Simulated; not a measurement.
# Ga3F2: a trial structure relaxed, part 2 of 4

Where does Ga3F2 go from the start given, anti-tetradymite type (R-3m, No. 166)?

DFT PBE, scalar-relativistic, plane waves, PAW.

### Step 3. Coarse relaxation

Contents of input.yaml:

```yaml
crystal:
  lattice:
    - [1.6715450777, 0.9650670005, 7.7484593356]
    - [-1.6715450777, 0.9650670005, 7.7484593356]
    - [0.0, -1.9301340011, 7.7484593356]
  atoms:
    - { symbol: Ga, position: [0.0, 0.0, 0.0] }
    - { symbol: Ga, position: [0.2095, 0.2095, 0.2095] }
    - { symbol: Ga, position: [0.7905, 0.7905, 0.7905] }
    - { symbol: F, position: [0.4, 0.4, 0.4] }
    - { symbol: F, position: [0.6, 0.6, 0.6] }
basis:
  ecutwfc: 420
kpoints:
  mp_grid: { grid: [6, 6, 6] }
hamiltonian:
  xc: pbe
scf:
  occupations: { method: gaussian, width: 0.1 }
  lower_state_search: "off"
output:
  forces: true
  stress: true
  eigenvalues: true
relax:
  adjacent_minimum: "off"
  f_tol: 0.04
  max_steps: 70
  cell: { stress_tol: 0.4 }
```

Command:

```bash
$ dft run input.yaml --threads 1 --pin off --max-ram 2560MiB --backend cpu --events-out ev --progress --plain --runs-dir out
```

Output:

```text
Warning: RAYON_NUM_THREADS=1 ignored (pool sized by the plan → 1); use --threads N
basis.fft_grid_basis auto: the FFT boxes are laid along the combinations [[1, 0, -1], [0, 1, -1], [0, 0, 1]] of the cell's own vectors, 3.343, 3.343 and 7.985 Å long. The dense box has 24×24×54 points. Along the cell's own vectors, as sized, it would have 54×54×54, 5.06 times as many. Of the 12 symmetry operations that the crystal satisfies within crystal.symmetry.tolerance (time reversal apart; of a slab, those that keep its plane) the dense box along the cell's own vectors carries 12, and the one as laid loses 8 of those. basis.fft_grid_basis: typed keeps the cell's own vectors: state it where this run's energies or levels are differenced outside the engine with another run's, or held beside a run that keeps those vectors.
Engine: dft, x86_64-unknown-linux-gnu
Pseudopotentials: kind: paw
Pseudopotential: Ga, paw, valence charge 13, recommended cutoff 420 eV (normal), Ga.paw
Pseudopotential: F, paw, valence charge 7, recommended cutoff 420 eV (normal), F.paw
Functional definition: PBE
  parameter kappa = 0.804
  parameter beta = 0.06672455060314922
  exchange = pbe_x(kappa = kappa, mu = beta*pi^2/3)
  correlation = pbe_c(beta = beta)
Crystal: 5 atoms, lattice volume = 74.997 Å³
Basis set: ecut = 420 eV, 1507 PW (Γ), FFT grids on a1−a3, a2−a3, a3, exchange–correlation on 48×48×108 points (8 copies of the dense FFT grid, shifted against one another)
Bands: 32, of which v1, the nominal top of the filled ones, is band 27 counted from 1 (26 counted from 0)
Symmetry: 12 space group operations
Space group: R-3m (ITA 166), of the structure as read, at distance tolerance 4.2e-5 Å
k-points: 32 of 216
Non-local potential: Ga, projectors of the file, l = 0: 2, l = 1: 2, l = 2: 3, l = 3: 1
Non-local potential: F, projectors of the file, l = 0: 2, l = 1: 2, l = 2: 1
PAW form: soft (Blöchl's): semilocal exchange-correlation on the pseudo side does not see the compensation charge
PAW one-centre angular grid: Ga, 590 points (default); XC on 64 Gauss nodes
PAW one-centre angular grid: F, 110 points (default); XC on 64 Gauss nodes
Initial density: superposition of atomic densities (neutral atoms: chi_scale 0, normalization atom), corrected by the library's trained network
Initial wavefunctions: pseudopotential atomic-orbital guess
Functional: x = pbe(κ = 0.804, μ = 0.2195149727645171), c = pbe(β = 0.06672455060314922)
SCF iter   1: F=—  HF=-12964.543021 eV  |F-HF|=—  |Δ(HF+E_count)|=         —  Δρ=3.48e-3  dr2=7.51e-3  ethr=1.77e-3  ⟨swp⟩=5.2  Hψ=3670  notcnv=0
preconditioner: auto → Resta (q_TF=auto, 2.575 Å⁻¹)  ε∞=5.0  [insulator: Δε(μ)=0.177 eV  Ē_g=15.683 eV  σ=0.100 eV  W_gap=0.77  n_scr=30 (ndim 8)  ℏωp=31.2 eV  f_vac=0.000  D(μ)=1.19/eV (n_scr^D=4)  ε∞_Penn≈5.0]
SCF iter   2: F=—  HF=-12964.542622 eV  |F-HF|=—  |Δ(HF+E_count)|=   3.98e-4  Δρ=2.13e-3  dr2=2.62e-3  ethr=1.42e-5  ⟨swp⟩=2.2  Hψ=1683  notcnv=0
SCF iter   3: F=—  HF=-12964.542628 eV  |F-HF|=—  |Δ(HF+E_count)|=   5.64e-6  Δρ=5.31e-4  dr2=2.39e-4  ethr=4.94e-6  ⟨swp⟩=2.0  Hψ=1739  notcnv=0
SCF iter   4: F=—  HF=-12964.542445 eV  |F-HF|=—  |Δ(HF+E_count)|=   1.83e-4  Δρ=2.06e-4  dr2=2.53e-5  ethr=4.51e-7  ⟨swp⟩=2.0  Hψ=1772  notcnv=0
SCF iter   5: F=—  HF=-12964.542449 eV  |F-HF|=—  |Δ(HF+E_count)|=   3.69e-6  Δρ=7.85e-5  dr2=2.89e-6  ethr=4.78e-8  ⟨swp⟩=2.9  Hψ=1800  notcnv=0
SCF iter   6: F=—  HF=-12964.542449 eV  |F-HF|=—  |Δ(HF+E_count)|=   1.24e-7  Δρ=1.76e-5  dr2=2.01e-7  ethr=5.46e-9  ⟨swp⟩=2.2  Hψ=1564  notcnv=0
SCF iter   7: F=-12964.542449 eV  HF=-12964.542449 eV  |F-HF|=4.14e-9  |Δ(HF+E_count)|=   9.07e-8  Δρ=4.81e-6  dr2=1.12e-8  ethr=1.89e-10  ⟨swp⟩=6.9  Hψ=3948  notcnv=0
SCF 1 converged in 7 iterations: F = -12964.542449 eV  dr2 = 1.12e-8
relax step   1: F+E_penalty+E_count = -12964.54244862 eV  Δ(F+E_penalty+E_count) = +0.000e0 eV  max|allowed force component| = 7.145e-1 eV/Å  Δτ_max = 0.0000 Å  P = +11.911 GPa  Ω = 74.997 Å³  (7 SCF iters, dr2 threshold 1.00e-7 eV, accepted)
Crystal: 5 atoms, lattice volume = 81.605 Å³
Basis set: ecut = 420 eV, 1575 PW (Γ), FFT grids on a1−a3, a2−a3, a3, exchange–correlation on 48×48×108 points (8 copies of the dense FFT grid, shifted against one another)
Initial density: handed on by an earlier stage of this run
Initial wavefunctions: those handed on with the density
iter 1 solved again at ethr=1.01e-3 eV; its pass at ethr=3.10e-3 eV (dr2=5.33e-1 eV) is discarded
SCF iter   1: F=—  HF=-12965.070421 eV  |F-HF|=—  |Δ(HF+E_count)|=         —  Δρ=1.53e-2  dr2=5.35e-1  ethr=1.01e-3  ⟨swp⟩=1.0  Hψ=5673  notcnv=0
preconditioner: auto → Kerker (q_TF=auto, 2.539 Å⁻¹)  [metal: Δε(μ)=0.057 eV  Ē_g=15.288 eV  σ=0.100 eV  W_gap=0.30  n_scr=30 (ndim 8)  ℏωp=29.9 eV  f_vac=0.001  D(μ)=2.35/eV (n_scr^D=16)]
SCF iter   2: F=—  HF=-12964.997494 eV  |F-HF|=—  |Δ(HF+E_count)|=   7.29e-2  Δρ=7.69e-3  dr2=1.96e-1  ethr=1.01e-3  ⟨swp⟩=2.0  Hψ=1289  notcnv=0
SCF iter   3: F=—  HF=-12964.971909 eV  |F-HF|=—  |Δ(HF+E_count)|=   2.56e-2  Δρ=3.63e-3  dr2=8.19e-2  ethr=3.69e-4  ⟨swp⟩=1.0  Hψ=1280  notcnv=0
SCF iter   4: F=—  HF=-12964.955958 eV  |F-HF|=—  |Δ(HF+E_count)|=   1.60e-2  Δρ=2.05e-3  dr2=7.46e-3  ethr=1.54e-4  ⟨swp⟩=2.5  Hψ=1506  notcnv=0
SCF iter   5: F=—  HF=-12964.954957 eV  |F-HF|=—  |Δ(HF+E_count)|=   1.00e-3  Δρ=1.11e-3  dr2=2.14e-3  ethr=1.41e-5  ⟨swp⟩=2.0  Hψ=1709  notcnv=0  defer=10
SCF iter   6: F=—  HF=-12964.954667 eV  |F-HF|=—  |Δ(HF+E_count)|=   2.90e-4  Δρ=3.72e-4  dr2=1.73e-4  ethr=4.03e-6  ⟨swp⟩=2.8  Hψ=1704  notcnv=0  defer=10
SCF iter   7: F=—  HF=-12964.954862 eV  |F-HF|=—  |Δ(HF+E_count)|=   1.95e-4  Δρ=1.80e-4  dr2=6.89e-5  ethr=3.27e-7  ⟨swp⟩=2.0  Hψ=1699  notcnv=0  defer=26
SCF iter   8: F=—  HF=-12964.954853 eV  |F-HF|=—  |Δ(HF+E_count)|=   9.30e-6  Δρ=6.57e-5  dr2=5.80e-6  ethr=1.30e-7  ⟨swp⟩=2.0  Hψ=1567  notcnv=0  defer=26
SCF iter   9: F=—  HF=-12964.954851 eV  |F-HF|=—  |Δ(HF+E_count)|=   2.22e-6  Δρ=3.22e-5  dr2=1.08e-6  ethr=1.09e-8  ⟨swp⟩=2.0  Hψ=1770  notcnv=0  defer=26
SCF iter  10: F=-12964.954851 eV  HF=-12964.954851 eV  |F-HF|=5.35e-8  |Δ(HF+E_count)|=   2.54e-7  Δρ=1.13e-5  dr2=9.09e-8  ethr=9.43e-10  ⟨swp⟩=8.9  Hψ=4852  notcnv=0
SCF 2 converged in 10 iterations: F = -12964.954851 eV  dr2 = 9.09e-8
relax step   2: F+E_penalty+E_count = -12964.95485057 eV  Δ(F+E_penalty+E_count) = -4.124e-1 eV  max|allowed force component| = 2.784e-1 eV/Å  Δτ_max = 0.0395 Å  P = +4.443 GPa  Ω = 81.605 Å³  energy of the carried Pulay correction = -1.365e-2 eV  (10 SCF iters, dr2 threshold 5.00e-7 eV, accepted)
Crystal: 5 atoms, lattice volume = 84.849 Å³
Basis set: ecut = 420 eV, 1679 PW (Γ), FFT grids on a1−a3, a2−a3, a3, exchange–correlation on 48×48×108 points (8 copies of the dense FFT grid, shifted against one another)
iter 1 solved again at ethr=1.26e-4 eV; its pass at ethr=3.10e-3 eV (dr2=6.67e-2 eV) is discarded
SCF iter   1: F=—  HF=-12965.122717 eV  |F-HF|=—  |Δ(HF+E_count)|=         —  Δρ=8.00e-3  dr2=6.73e-2  ethr=1.26e-4  ⟨swp⟩=1.8  Hψ=5675  notcnv=0
preconditioner: auto → Kerker (q_TF=auto, 2.522 Å⁻¹)  [metal: Δε(μ)=0.035 eV  Ē_g=15.199 eV  σ=0.100 eV  W_gap=0.20  n_scr=30 (ndim 8)  ℏωp=29.3 eV  f_vac=0.004  D(μ)=3.40/eV (n_scr^D=30)]
SCF iter   2: F=—  HF=-12965.107847 eV  |F-HF|=—  |Δ(HF+E_count)|=   1.49e-2  Δρ=4.07e-3  dr2=1.12e-2  ethr=1.26e-4  ⟨swp⟩=2.0  Hψ=1374  notcnv=0
SCF iter   3: F=—  HF=-12965.104977 eV  |F-HF|=—  |Δ(HF+E_count)|=   2.87e-3  Δρ=1.91e-3  dr2=5.70e-3  ethr=2.12e-5  ⟨swp⟩=2.0  Hψ=1775  notcnv=0
SCF iter   4: F=—  HF=-12965.103104 eV  |F-HF|=—  |Δ(HF+E_count)|=   1.87e-3  Δρ=6.67e-4  dr2=3.66e-4  ethr=1.08e-5  ⟨swp⟩=3.0  Hψ=1831  notcnv=0
SCF iter   5: F=—  HF=-12965.103319 eV  |F-HF|=—  |Δ(HF+E_count)|=   2.15e-4  Δρ=3.01e-4  dr2=8.99e-5  ethr=6.91e-7  ⟨swp⟩=2.0  Hψ=1702  notcnv=0
SCF iter   6: F=—  HF=-12965.103311 eV  |F-HF|=—  |Δ(HF+E_count)|=   8.43e-6  Δρ=7.97e-5  dr2=7.90e-6  ethr=1.70e-7  ⟨swp⟩=2.0  Hψ=1808  notcnv=0
SCF iter   7: F=—  HF=-12965.103313 eV  |F-HF|=—  |Δ(HF+E_count)|=   2.43e-6  Δρ=2.72e-5  dr2=1.27e-6  ethr=1.49e-8  ⟨swp⟩=2.0  Hψ=1694  notcnv=0
SCF iter   8: F=-12965.103313 eV  HF=-12965.103313 eV  |F-HF|=2.75e-7  |Δ(HF+E_count)|=   5.75e-8  Δρ=1.47e-5  dr2=2.83e-7  ethr=9.43e-10  ⟨swp⟩=6.4  Hψ=5017  notcnv=0
SCF 3 converged in 8 iterations: F = -12965.103313 eV  dr2 = 2.83e-7
relax step   3: F+E_penalty+E_count = -12965.10331315 eV  Δ(F+E_penalty+E_count) = -1.485e-1 eV  max|allowed force component| = 1.643e-1 eV/Å  Δτ_max = 0.0212 Å  P = +0.954 GPa  Ω = 84.849 Å³  energy of the carried Pulay correction = -1.995e-2 eV  (8 SCF iters, dr2 threshold 5.00e-7 eV, accepted)
[... from here on, the SCF cycles and remarks between the steps are left out ...]
relax step   4: F+E_penalty+E_count = -12965.21544114 eV  Δ(F+E_penalty+E_count) = -1.121e-1 eV  max|allowed force component| = 2.699e-1 eV/Å  Δτ_max = 0.0322 Å  P = -0.115 GPa  Ω = 83.632 Å³  energy of the carried Pulay correction = -1.762e-2 eV  (9 SCF iters, dr2 threshold 5.00e-7 eV, accepted)
relax step   5: F+E_penalty+E_count = -12965.31138212 eV  Δ(F+E_penalty+E_count) = -9.594e-2 eV  max|allowed force component| = 2.078e-1 eV/Å  Δτ_max = 0.0922 Å  P = -1.769 GPa  Ω = 82.889 Å³  energy of the carried Pulay correction = -1.618e-2 eV  (8 SCF iters, dr2 threshold 5.00e-7 eV, accepted)
relax step   6: F+E_penalty+E_count = -12965.23626414 eV  Δ(F+E_penalty+E_count) = +7.512e-2 eV  max|allowed force component| = 8.640e-1 eV/Å  Δτ_max = 0.0998 Å  P = -3.496 GPa  Ω = 77.667 Å³  energy of the carried Pulay correction = -5.660e-3 eV  (11 SCF iters, dr2 threshold 5.00e-7 eV, rejected (line search))
relax step   7: F+E_penalty+E_count = -12965.35047230 eV  Δ(F+E_penalty+E_count) = -3.909e-2 eV  max|allowed force component| = 1.692e-1 eV/Å  Δτ_max = 0.0482 Å  P = +0.094 GPa  Ω = 79.325 Å³  energy of the carried Pulay correction = -9.075e-3 eV  (12 SCF iters, accepted)
relax step   8: F+E_penalty+E_count = -12965.36895378 eV  Δ(F+E_penalty+E_count) = -1.848e-2 eV  max|allowed force component| = 9.156e-2 eV/Å  Δτ_max = 0.0053 Å  P = +0.183 GPa  Ω = 76.608 Å³  energy of the carried Pulay correction = -3.440e-3 eV  (8 SCF iters, dr2 threshold 5.00e-7 eV, accepted)
relax step   9: F+E_penalty+E_count = -12965.37019617 eV  Δ(F+E_penalty+E_count) = -1.242e-3 eV  max|allowed force component| = 1.939e-2 eV/Å  Δτ_max = 0.0136 Å  P = -0.060 GPa  Ω = 77.359 Å³  energy of the carried Pulay correction = -5.017e-3 eV  (10 SCF iters, dr2 threshold 5.00e-7 eV, accepted)
relax step  10: F+E_penalty+E_count = -12965.57117697 eV  Δ(F+E_penalty+E_count) = -2.010e-1 eV  max|allowed force component| = 2.361e-2 eV/Å  Δτ_max = 0.0000 Å  P = +2.939 GPa  Ω = 77.359 Å³  stress off target by 7.86e0 GPa  SCF on the basis re-selected at this cell (its energy is not comparable with the rows above)  (9 SCF iters)
relax step  11: F+E_penalty+E_count = -12965.66082463 eV  Δ(F+E_penalty+E_count) = -8.965e-2 eV  max|allowed force component| = 9.643e-2 eV/Å  Δτ_max = 0.0367 Å  P = +1.052 GPa  Ω = 76.904 Å³  energy of the carried Pulay correction = +1.037e-3 eV  (8 SCF iters, dr2 threshold 5.00e-7 eV, accepted)
relax step  12: F+E_penalty+E_count = -12965.66749663 eV  Δ(F+E_penalty+E_count) = -6.672e-3 eV  max|allowed force component| = 4.238e-2 eV/Å  Δτ_max = 0.0137 Å  P = +0.220 GPa  Ω = 78.125 Å³  energy of the carried Pulay correction = -1.684e-3 eV  (7 SCF iters, dr2 threshold 5.00e-7 eV, accepted)
relax step  13: F+E_penalty+E_count = -12965.66747757 eV  Δ(F+E_penalty+E_count) = +1.907e-5 eV  max|allowed force component| = 4.746e-3 eV/Å  Δτ_max = 0.0145 Å  P = +0.077 GPa  Ω = 78.701 Å³  energy of the carried Pulay correction = -3.101e-3 eV  (9 SCF iters, dr2 threshold 4.65e-7 eV, accepted)
relax step  14: F+E_penalty+E_count = -12965.67698175 eV  Δ(F+E_penalty+E_count) = -9.504e-3 eV  max|allowed force component| = 4.799e-3 eV/Å  Δτ_max = 0.0000 Å  P = +0.208 GPa  Ω = 78.701 Å³  stress off target by 6.01e-1 GPa  SCF on the basis re-selected at this cell (its energy is not comparable with the rows above)  (6 SCF iters)
relax step  15: F+E_penalty+E_count = -12965.67726174 eV  Δ(F+E_penalty+E_count) = -2.800e-4 eV  max|allowed force component| = 2.203e-2 eV/Å  Δτ_max = 0.0063 Å  P = +0.068 GPa  Ω = 78.867 Å³  energy of the carried Pulay correction = -3.773e-4 eV  (6 SCF iters, dr2 threshold 5.00e-7 eV, accepted)
iter 1 solved again at ethr=7.56e-9 eV; its pass at ethr=3.10e-3 eV (dr2=4.01e-6 eV) is discarded
SCF iter   1: F=—  HF=-12965.677157 eV  |F-HF|=—  |Δ(HF+E_count)|=         —  Δρ=2.19e-4  dr2=9.61e-7  ethr=7.56e-9  ⟨swp⟩=3.2  Hψ=6742  notcnv=0
preconditioner: auto → Kerker (q_TF=auto, 2.553 Å⁻¹)  [metal: Δε(μ)=0.085 eV  Ē_g=15.648 eV  σ=0.100 eV  W_gap=0.44  n_scr=26 (ndim 8)  ℏωp=30.4 eV  f_vac=0.004  D(μ)=0.92/eV (n_scr^D=4)]
SCF iter   2: F=—  HF=-12965.677440 eV  |F-HF|=—  |Δ(HF+E_count)|=   2.83e-4  Δρ=1.11e-4  dr2=2.59e-7  ethr=1.81e-9  ⟨swp⟩=2.2  Hψ=1320  notcnv=0
SCF iter   3: F=—  HF=-12965.677537 eV  |F-HF|=—  |Δ(HF+E_count)|=   9.68e-5  Δρ=1.22e-5  dr2=4.86e-8  ethr=4.89e-10  ⟨swp⟩=2.0  Hψ=1851  notcnv=0
SCF iter   4: F=—  HF=-12965.677537 eV  |F-HF|=—  |Δ(HF+E_count)|=   5.15e-7  Δρ=1.91e-6  dr2=4.94e-9  ethr=9.17e-11  ⟨swp⟩=2.0  Hψ=1834  notcnv=0
SCF iter   5: F=-12965.677537 eV  HF=-12965.677537 eV  |F-HF|=7.93e-10  |Δ(HF+E_count)|=   6.81e-9  Δρ=1.18e-6  dr2=1.18e-9  ethr=6.04e-12  ⟨swp⟩=4.0  Hψ=3472  notcnv=0
SCF 16 converged in 5 iterations: F = -12965.677537 eV  dr2 = 1.18e-9
relax step  16: F+E_penalty+E_count = -12965.67753748 eV  Δ(F+E_penalty+E_count) = -2.757e-4 eV  max|allowed force component| = 2.200e-2 eV/Å  Δτ_max = 0.0000 Å  P = +0.070 GPa  Ω = 78.867 Å³  stress off target by 8.36e-2 GPa  SCF on the basis re-selected at this cell (its energy is not comparable with the rows above)  (5 SCF iters)
basis re-selected at this cell: Δ(F+E_penalty+E_count) = -2.757e-4 eV, ΔP = +0.002 GPa vs the last step (what re-selecting the basis moved, of the pressure what is left beyond the Pulay correction that the steps carried, after the strain that the cell walked since its last selection, with what the two solves' SCF thresholds leave and, on support functions, any second-order correction that the steps lacked; it is no measure of the basis error at this ecutwfc). This SCF's stress stands 8.36e-2 GPa from its target on what of the cell is left free (relax.cell.stress_tol is 4.00e-1 GPa) and its largest allowed force component is 2.20e-2 eV/Å (relax.f_tol is 4.00e-2 eV/Å): within both
SCF converged after 5 iterations
Free energy (F): -12965.677537 eV
Harris-Foulkes:  -12965.677537 eV  (|F-HF|=7.93e-10)
Internal energy: -12965.672916 eV  (E = F + TS)
E sigma→0 (E₀):  -12965.675227 eV
Entropy (-TS):   -0.004622 eV (-0.924 meV/atom)
Fermi energy:    7.580550 eV
--- Per-component energies (eV) ---
  E_band       = -216.134362
  E_kinetic    = 752.003451
  E_local      = -6515.304269  (includes V_loc(G=0)·N_el)
  E_nonlocal   = 1412.562928
  E_hartree    = 2927.779163
  E_xc         = -366.616083
  E_vxc        = -376.865802  (∫ρ·V_xc dr)
  E_paw        = -6354.360091  (= ΣΔE_a)
  E_vpaw       = -1344.094495  (= ΣTr[D̂ρ^β])
  E_aug_tail   = 0.003657  (compensation charges beyond the density's cutoff)
  E_ewald      = -4821.741670
  E_smearing   = -0.004622  (= −TS)
  E_closure    = 0.000000  (closes the sum)
  Σ components = -12965.677537   (vs F -12965.677537, Δ=0.00e0)
--- Forces (eV/Å), atoms counted from 1 ---
  atom   1  Ga     0.00000000     0.00000000     0.00000000
  atom   2  Ga     0.00000000     0.00000000    -0.02200027
  atom   3  Ga     0.00000000    -0.00000000     0.02200027
  atom   4  F      0.00000000     0.00000000    -0.00600734
  atom   5  F      0.00000000    -0.00000000     0.00600734
  max |Σ_I F_I| component: 7.81e-18 eV/Å
--- Stress (GPa, compression-positive) ---
        0.083571      -0.000000       0.000000
       -0.000000       0.083571       0.000000
        0.000000       0.000000       0.043281
  P = ⅓ Tr σ = 0.0701 GPa (0.701 kbar)
--- Band table (eV; the first three rows and the last of 32) ---
  k-point 0: bands = ["-15.7799", "-15.7574", "-7.3656", "-7.3108", "-7.3108", "-7.2030", "-7.2030", "-7.0843", "-7.0623", "-7.0058", "-7.0058", "-7.0016", "-7.0016", "-6.9257", "-6.9257", "-6.8838", "-6.8838", "-1.9557", "-0.5821", "0.0852", "3.7210", "3.7210", "3.7302", "3.7302", "3.7800", "3.9027", "9.0286", "10.0302", "14.7227", "17.4366", "18.1024", "18.1024"]
  k-point 1: bands = ["-15.7047", "-15.6870", "-7.3499", "-7.3048", "-7.2662", "-7.2289", "-7.2095", "-7.0678", "-7.0422", "-7.0141", "-6.9974", "-6.9654", "-6.9610", "-6.9491", "-6.9296", "-6.9060", "-6.8846", "-1.3988", "-0.1766", "0.4945", "2.8849", "3.0956", "3.6200", "3.6427", "4.2152", "4.6436", "9.4778", "10.7515", "13.8291", "14.6053", "14.9089", "16.1837"]
  k-point 2: bands = ["-15.5503", "-15.5427", "-7.3860", "-7.2814", "-7.2336", "-7.2225", "-7.1752", "-7.1024", "-7.0588", "-7.0280", "-6.9963", "-6.9667", "-6.9295", "-6.8978", "-6.8975", "-6.8612", "-6.8589", "0.1837", "0.7171", "1.2827", "2.2102", "2.9751", "3.4257", "3.4672", "4.5676", "5.5950", "8.7956", "9.8452", "10.6364", "11.6163", "12.5224", "14.6436"]
  k-point 31: bands = ["-15.7793", "-15.7580", "-7.3656", "-7.3108", "-7.3108", "-7.2030", "-7.2030", "-7.0843", "-7.0623", "-7.0058", "-7.0058", "-7.0017", "-7.0017", "-6.9257", "-6.9257", "-6.8838", "-6.8838", "-1.7861", "-1.1765", "0.9872", "2.3054", "3.7207", "3.7207", "3.7308", "3.7308", "5.3365", "7.7636", "11.6690", "13.1973", "17.9960", "17.9960", "18.7413"]
--- Relaxed structure (13 steps of the walk, 12 accepted, 3 SCFs on fresh bases) ---
  F+E_penalty+E_count = -12965.67753748 eV   max|allowed force component| = 2.200e-2 eV/Å   (the final SCF, on the basis selected at the relaxed cell)
  cell:  # Å, volume = 78.8667 Å³
    - [1.5130214221003058, 0.8735433253178904, 9.945185780987599]
    - [-1.5130214221003058, 0.8735433253178904, 9.945185780987599]
    - [1.5570037540489005e-33, -1.7470866506999556, 9.94518578098196]
  atoms:
    - { symbol: Ga, position: [2.0436825274759058e-30, 2.043546185532064e-30, -4.087335903002523e-30] }
    - { symbol: Ga, position: [0.20964523330284052, 0.20964523330284052, 0.2096452333028405] }
    - { symbol: Ga, position: [0.7903547666971594, 0.7903547666971594, 0.7903547666971594] }
    - { symbol: F, position: [0.3992877114078521, 0.3992877114078521, 0.3992877114078521] }
    - { symbol: F, position: [0.6007122885921478, 0.6007122885921478, 0.6007122885921479] }
```

It took 44 s on 1 thread of Intel Xeon 6975P-C (Granite Rapids), shared host; peak memory 0.42 GiB.

The steps of the relaxation:

| step | E - E(step 1) (eV/cell) | largest force component (eV/Å) | pressure (GPa) | volume (Å³) |
| --- | --- | --- | --- | --- |
| 1 | 0.0000 | 0.7145 | 11.91 | 75.00 |
| 2 | -0.4124 | 0.2784 | 4.44 | 81.60 |
| 3 | -0.5609 | 0.1643 | 0.95 | 84.85 |
| 4 | -0.6730 | 0.2699 | -0.11 | 83.63 |
| 5 | -0.7689 | 0.2078 | -1.77 | 82.89 |
| 6 | -0.6938 | 0.8640 | -3.50 | 77.67 |
| 7 | -0.8080 | 0.1692 | 0.09 | 79.32 |
| 8 | -0.8265 | 0.0916 | 0.18 | 76.61 |
| 9 | -0.8277 | 0.0194 | -0.06 | 77.36 |
| 10 | -1.0287 | 0.0236 | 2.94 | 77.36 |
| 11 | -1.1184 | 0.0964 | 1.05 | 76.90 |
| 12 | -1.1250 | 0.0424 | 0.22 | 78.12 |
| 13 | -1.1250 | 0.0047 | 0.08 | 78.70 |
| 14 | -1.1345 | 0.0048 | 0.21 | 78.70 |
| 15 | -1.1348 | 0.0220 | 0.07 | 78.87 |
| 16 | -1.1351 | 0.0220 | 0.07 | 78.87 |

Step 1 is the start. Steps 10, 14, 16 each repeat the geometry before them on a plane-wave basis chosen anew, so the energy can jump there without any move. Step 6 was tried and not accepted.

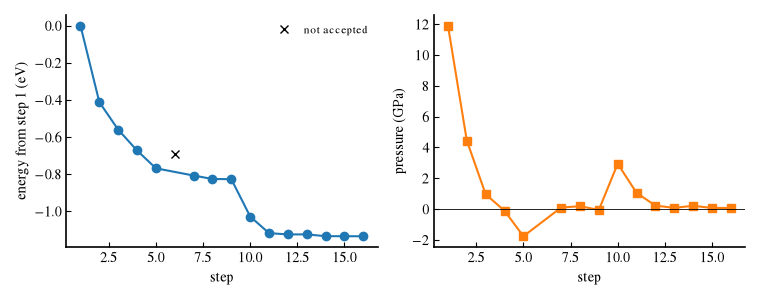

Energy and pressure along the relaxation.

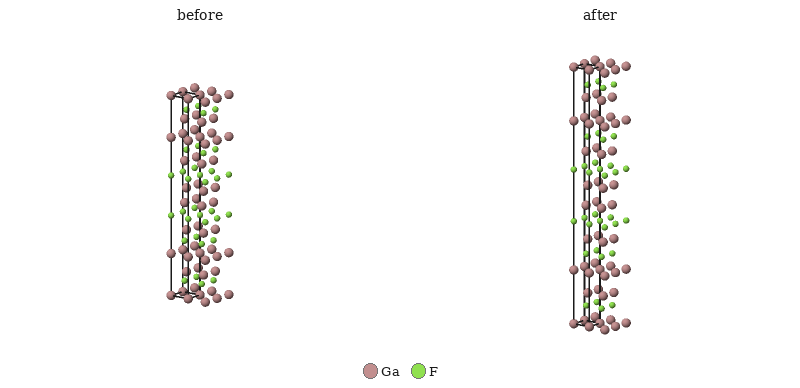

Before and after, at one scale.

Lengths and angles in the start's conventional setting:

|  | before | after | change |
| --- | --- | --- | --- |
| a (Å) | 3.343 | 3.026 | -9.5 % |
| b (Å) | 3.343 | 3.026 | -9.5 % |
| c (Å) | 23.245 | 29.836 | +28.4 % |
| volume (Å³/atom) | 15.00 | 15.77 | +5.2 % |
| shortest distance (Å) | 2.343 | 2.453 | +4.7 % |
| space group (0.01 Å) | R-3m | R-3m | same |

The run keeps the 12 symmetry operations of the start, so it could not have lowered the symmetry.

(Continued in part 3 of 4.)
